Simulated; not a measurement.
# Infrared lines of KLuSe₂

KLuSe₂ (space group P4̄m2, No. 115), with a = 4.344 Å and c = 7.674 Å. The modes were computed with PBEsol by linear response, at the computed lattice constants. Each line is drawn with a width of 4 cm⁻¹, chosen for the plot; the lines are those of transverse modes, and the longitudinal ones of polar modes lie higher.

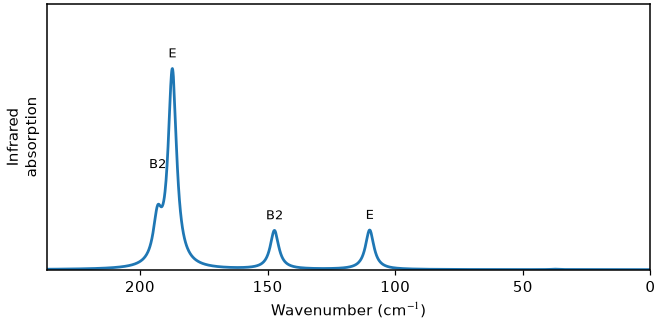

The primitive cell has four atoms, so there are 9 optical modes at the zone centre; they fall on six frequencies. In the infrared spectrum the E mode at 187.3 cm⁻¹ stands out.

```
frequency (cm⁻¹)  modes  symmetry  infrared (strongest = 100)
            37.1      2         E                         0.2
           110.0      2         E                          20
           147.3      1        B2                          20
           159.2      1        A1                           0
           187.3      2         E                         100
           193.1      1        B2                          22
```

This is a hypothetical crystal: its structure was drawn up for calculations, not measured.

Measured cost: 2.4 min on 2 threads of Intel Xeon 6975P-C (Granite Rapids), shared host (DFPT phonons, PBEsol, KLuSe2, 4 atoms, k-mesh 6×6×4, cutoff 420 eV).
